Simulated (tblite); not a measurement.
**Run report: C₄H₈S₂Si, geometry relaxation (part 2 of 2)**

Continued. System: C₄H₈S₂Si. Method: GFN2-xTB geometry optimisation, gas phase (tblite 0.8.0). 

Geometry of the input (Å):
```
C  2.7353  -0.4033  0.2058
C  1.4891  -1.0219  -0.3373
C  0.4157  -0.3269  -0.6435
S  -1.1586  -0.9098  -1.3091
C  -2.4623  -0.1299  -0.3267
Si -1.7358  1.3646  0.5074
S  0.1762  1.4692  -0.5198
H  2.7060  -0.5151  1.3240
H  3.5994  -0.9544  -0.1934
H  2.7968  0.6663  -0.0377
H  1.4363  -2.1026  -0.4797
H  -3.3427  0.1395  -0.9413
H  -2.7824  -0.8676  0.4528
H  -1.3618  1.0170  1.8889
H  -2.5156  2.5829  0.3875
```

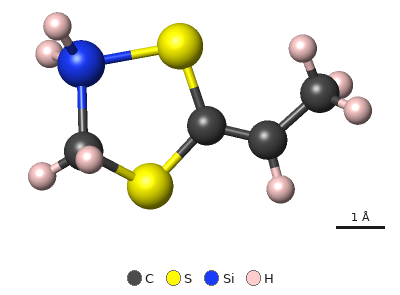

The geometry at step 116 of the log (ball-and-stick view, seen at a tilt).

Trajectory as extended XYZ, continued
```
15
Properties=species:S:1:pos:R:3:forces:R:3 step=74 energy=-567.63893
C     2.7891   -0.4723    0.1375    0.0250  -0.0190   0.0280
C     1.4720   -0.9962   -0.3161    0.0130  -0.0110   0.0180
C     0.3522   -0.2912   -0.4454    0.0180   0.0380   0.0220
S    -1.0884   -1.0400   -1.1499   -0.0170  -0.0090  -0.0160
C    -2.4213   -0.1754   -0.2541    0.0020  -0.0210   0.0000
Si   -1.8104    1.4624    0.5096    0.0080  -0.0110  -0.0040
S     0.2507    1.4447   -0.0635    0.0190   0.0250   0.0170
H     3.1586   -1.0592    0.9781   -0.0240  -0.0150   0.0090
H     3.5202   -0.5600   -0.6666   -0.0280   0.0320  -0.0060
H     2.7120    0.5697    0.4348   -0.0060   0.0070  -0.0240
H     1.4342   -2.0469   -0.5712    0.0050  -0.0030  -0.0310
H    -3.2085   -0.0078   -0.9866   -0.0190  -0.0220   0.0410
H    -2.7961   -0.8599    0.5056   -0.0260   0.0170  -0.0060
H    -1.9270    1.4186    1.9642    0.0120  -0.0210  -0.0240
H    -2.4419    2.6215   -0.0983    0.0190   0.0140  -0.0240
15
Properties=species:S:1:pos:R:3:forces:R:3 step=84 energy=-567.64307
C     2.7871   -0.4829    0.1454   -0.0200  -0.0070   0.0040
C     1.4682   -1.0044   -0.3048    0.0050   0.0070  -0.0280
C     0.3535   -0.2897   -0.4277   -0.0110   0.0030  -0.0030
S    -1.0848   -1.0175   -1.1628   -0.0080   0.0040   0.0030
C    -2.4195   -0.1835   -0.2403    0.0130  -0.0100   0.0060
Si   -1.8178    1.4778    0.4807   -0.0070   0.0060   0.0150
S     0.2630    1.4394   -0.0139    0.0130  -0.0190  -0.0050
H     3.2232   -1.1437    0.8914   -0.0010  -0.0280   0.0240
H     3.4704   -0.4384   -0.7019    0.0260   0.0000  -0.0170
H     2.6854    0.5161    0.5581   -0.0090   0.0360   0.0150
H     1.4305   -2.0476   -0.5889    0.0000   0.0000  -0.0130
H    -3.2348   -0.0534   -0.9485    0.0050   0.0150   0.0060
H    -2.7568   -0.8668    0.5380    0.0120   0.0140   0.0190
H    -1.9653    1.4706    1.9324   -0.0150  -0.0060  -0.0110
H    -2.4067    2.6321   -0.1790   -0.0040  -0.0150  -0.0160
15
Properties=species:S:1:pos:R:3:forces:R:3 step=94 energy=-567.64614
C     2.7901   -0.4920    0.1429    0.0230  -0.0030   0.0430
C     1.4745   -1.0109   -0.3232    0.0120   0.0190  -0.0190
C     0.3536   -0.2997   -0.4078    0.0050   0.0100  -0.0030
S    -1.0884   -1.0042   -1.1573    0.0000   0.0040  -0.0020
C    -2.4136   -0.1841   -0.2138   -0.0030  -0.0180  -0.0020
Si   -1.8269    1.4990    0.4592   -0.0270   0.0040   0.0150
S     0.2737    1.4118    0.0763    0.0210  -0.0060  -0.0020
H     3.2656   -1.2111    0.8101   -0.0090   0.0250  -0.0530
H     3.4479   -0.3313   -0.7134   -0.0100  -0.0430   0.0420
H     2.6723    0.4581    0.6600   -0.0280  -0.0310  -0.0210
H     1.4422   -2.0419   -0.6505    0.0130   0.0200  -0.0020
H    -3.2490   -0.0814   -0.9022   -0.0010  -0.0070   0.0090
H    -2.7166   -0.8527    0.5912    0.0090  -0.0190  -0.0120
H    -2.0612    1.5275    1.8987    0.0000   0.0510  -0.0100
H    -2.3686    2.6210   -0.2923   -0.0060  -0.0060   0.0160
15
Properties=species:S:1:pos:R:3:forces:R:3 step=105 energy=-567.65537
C     2.7811   -0.5224    0.1570    0.0100  -0.0970   0.0500
C     1.4820   -0.9993   -0.3944   -0.0010  -0.0160   0.0020
C     0.3543   -0.2932   -0.4058    0.0080   0.0020  -0.0060
S    -1.0966   -0.9445   -1.1888    0.0190   0.0160  -0.0260
C    -2.3922   -0.2065   -0.1441    0.0030   0.0280   0.0210
Si   -1.8503    1.5348    0.4068    0.0070   0.0260   0.0230
S     0.2784    1.3641    0.2416   -0.0360  -0.0130   0.0230
H     3.3071   -1.3473    0.6372   -0.0110   0.0440  -0.0290
H     3.4156   -0.1328   -0.6395   -0.0190  -0.0080  -0.0020
H     2.6153    0.2707    0.8816    0.0150   0.0390  -0.0200
H     1.4646   -1.9916   -0.8260   -0.0110   0.0340   0.0060
H    -3.2920   -0.1903   -0.7533    0.0050   0.0090   0.0080
H    -2.5648   -0.8675    0.7044    0.0090  -0.0260  -0.0020
H    -2.2027    1.7554    1.8044    0.0110  -0.0090  -0.0370
H    -2.3042    2.5783   -0.5029   -0.0090  -0.0290  -0.0120
15
Properties=species:S:1:pos:R:3:forces:R:3 step=116 energy=-567.66057
C     2.7855   -0.5386    0.1529   -0.0210  -0.0120  -0.0220
C     1.4819   -0.9880   -0.4124    0.0030  -0.0010   0.0010
C     0.3488   -0.2923   -0.3617    0.0280   0.0110  -0.0040
S    -1.0958   -0.8883   -1.1982   -0.0030   0.0020   0.0040
C    -2.3864   -0.2144   -0.1057   -0.0020   0.0200   0.0030
Si   -1.8676    1.5476    0.3889   -0.0060   0.0220  -0.0190
S     0.2573    1.2963    0.4398    0.0090   0.0080   0.0150
H     3.3439   -1.3836    0.5490   -0.0240  -0.0190   0.0090
H     3.3865   -0.0756   -0.6301    0.0210   0.0100  -0.0050
H     2.6282    0.1960    0.9389    0.0000   0.0090  -0.0100
H     1.4691   -1.9372   -0.9316    0.0010   0.0160   0.0190
H    -3.3059   -0.2284   -0.6822   -0.0220  -0.0200  -0.0110
H    -2.4994   -0.8832    0.7466    0.0030  -0.0070   0.0020
H    -2.3221    1.8846    1.7282    0.0010  -0.0080   0.0030
H    -2.2282    2.5131   -0.6444    0.0120  -0.0310   0.0160
15
Properties=species:S:1:pos:R:3:forces:R:3 step=126 energy=-567.66174
C     2.7900   -0.5390    0.1462   -0.0110  -0.0040  -0.0040
C     1.4825   -0.9772   -0.4151    0.0020   0.0020   0.0100
C     0.3510   -0.2804   -0.3560    0.0030  -0.0020   0.0100
S    -1.0917   -0.8786   -1.1937   -0.0070  -0.0060  -0.0170
C    -2.3898   -0.2154   -0.1045   -0.0070   0.0050   0.0030
Si   -1.8708    1.5449    0.3947   -0.0040  -0.0010  -0.0150
S     0.2544    1.2974    0.4658    0.0000  -0.0030  -0.0050
H     3.3273   -1.3903    0.5565    0.0160  -0.0130   0.0170
H     3.4032   -0.0969   -0.6394    0.0170  -0.0080  -0.0090
H     2.6424    0.2086    0.9210   -0.0040   0.0190   0.0060
H     1.4636   -1.9276   -0.9307   -0.0020   0.0080  -0.0180
H    -3.3054   -0.2322   -0.6890   -0.0010  -0.0060   0.0200
H    -2.5045   -0.8882    0.7448    0.0010  -0.0020  -0.0080
H    -2.3332    1.8867    1.7291   -0.0040  -0.0020   0.0120
H    -2.2234    2.4960   -0.6516    0.0020   0.0130  -0.0030
15
Properties=species:S:1:pos:R:3:forces:R:3 step=136 energy=-567.66613
C     2.7908   -0.5404    0.1445   -0.0050  -0.0020   0.0050
C     1.4839   -0.9578   -0.4351    0.0090   0.0030  -0.0010
C     0.3525   -0.2605   -0.3740    0.0140  -0.0090   0.0220
S    -1.0895   -0.8392   -1.2295    0.0130  -0.0110   0.0050
C    -2.3842   -0.2200   -0.1097   -0.0110   0.0090   0.0020
Si   -1.8821    1.5380    0.4160   -0.0070  -0.0160   0.0010
S     0.2440    1.3005    0.4800    0.0210   0.0110  -0.0200
H     3.2342   -1.3632    0.7038   -0.0160   0.0060  -0.0030
H     3.4836   -0.2684   -0.6529   -0.0180  -0.0080   0.0030
H     2.6635    0.3169    0.8003    0.0030  -0.0030  -0.0070
H     1.4692   -1.9011   -0.9653   -0.0130   0.0220  -0.0100
H    -3.3082   -0.2396   -0.6797   -0.0070   0.0010  -0.0100
H    -2.4795   -0.9131    0.7254    0.0190   0.0030   0.0040
H    -2.3290    1.8499    1.7635   -0.0160   0.0000  -0.0010
H    -2.2538    2.5061   -0.6094    0.0130  -0.0060   0.0100
15
Properties=species:S:1:pos:R:3:forces:R:3 step=147 energy=-567.66734
C     2.7920   -0.5404    0.1407   -0.0050   0.0020   0.0020
C     1.4859   -0.9449   -0.4474   -0.0010   0.0000   0.0000
C     0.3543   -0.2501   -0.3748   -0.0080   0.0020   0.0000
S    -1.0854   -0.8265   -1.2370    0.0080  -0.0010   0.0000
C    -2.3825   -0.2235   -0.1112   -0.0040  -0.0030   0.0020
Si   -1.8858    1.5305    0.4309   -0.0030   0.0020  -0.0080
S     0.2422    1.3042    0.4903    0.0040  -0.0040  -0.0020
H     3.1791   -1.3364    0.7758   -0.0030  -0.0020  -0.0020
H     3.5184   -0.3636   -0.6522    0.0020  -0.0030  -0.0060
H     2.6842    0.3681    0.7264    0.0030   0.0000   0.0040
H     1.4672   -1.8798   -0.9919    0.0040   0.0020   0.0040
H    -3.3072   -0.2430   -0.6805    0.0020   0.0010   0.0020
H    -2.4705   -0.9242    0.7185    0.0060   0.0040  -0.0030
H    -2.3451    1.8293    1.7769   -0.0040  -0.0010   0.0060
H    -2.2513    2.5083   -0.5865    0.0000   0.0000   0.0010
```

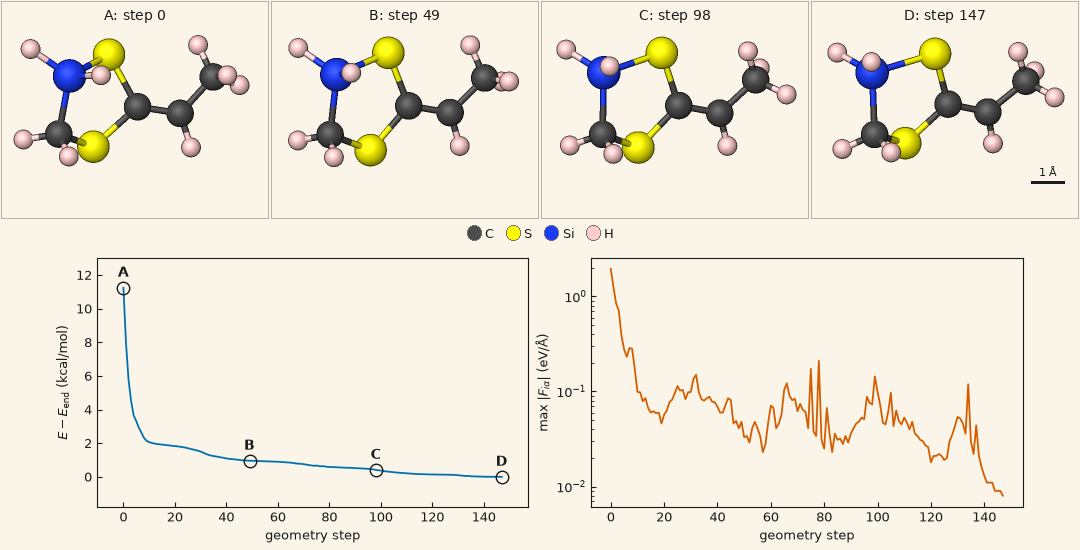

Frames of the relaxation (ball-and-stick view, seen at a tilt) above the curves, on which the letters mark them (steps are counted from 0).

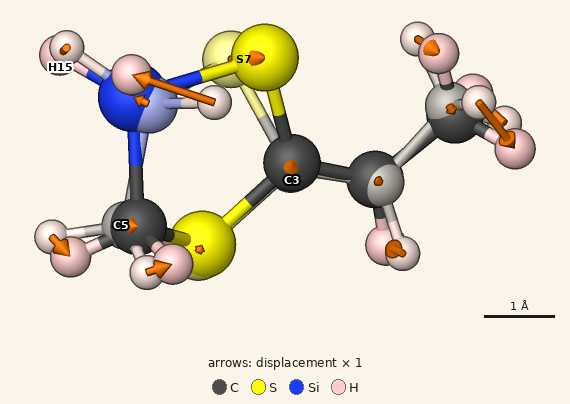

Start (faint) and end (solid) with the displacements as orange arrows, at true length (ball-and-stick view, seen at a tilt). The two geometries are laid on each other by the best rigid fit. Over 147 geometry steps the energy falls by 11.2 kcal/mol. The largest force component goes from 2 to 0.008 eV/Å. The largest move after the best rigid fit is that of H14, 1.29 Å. By element the largest moves are H 1.29 Å, S 1.01 Å, C 0.29 Å, Si 0.25 Å. Among the contacts that change: C5–Si6 1.859 → 1.902 Å, C1–H8 1.124 → 1.089 Å, C3–S7 1.816 → 1.782 Å, Si6–S7 2.173 → 2.141 Å. Among the angles that change: S4–C3–S7 103.3° → 117.9°, C2–C3–S4 128.8° → 119.6°, C3–S4–C5 106.8° → 99.8°. (Atoms are counted from 1 in the order of the input.)

Key numbers

```json
{"quantity": "outcome", "value": "converged"}
{"quantity": "total energy", "value": "−567.6673 eV"}
{"quantity": "wall time", "value": "1.9 s"}
{"quantity": "peak memory", "value": "0.18 GiB"}
```

Hardware used: one thread of Arm Neoverse N1. The host was shared with other jobs.
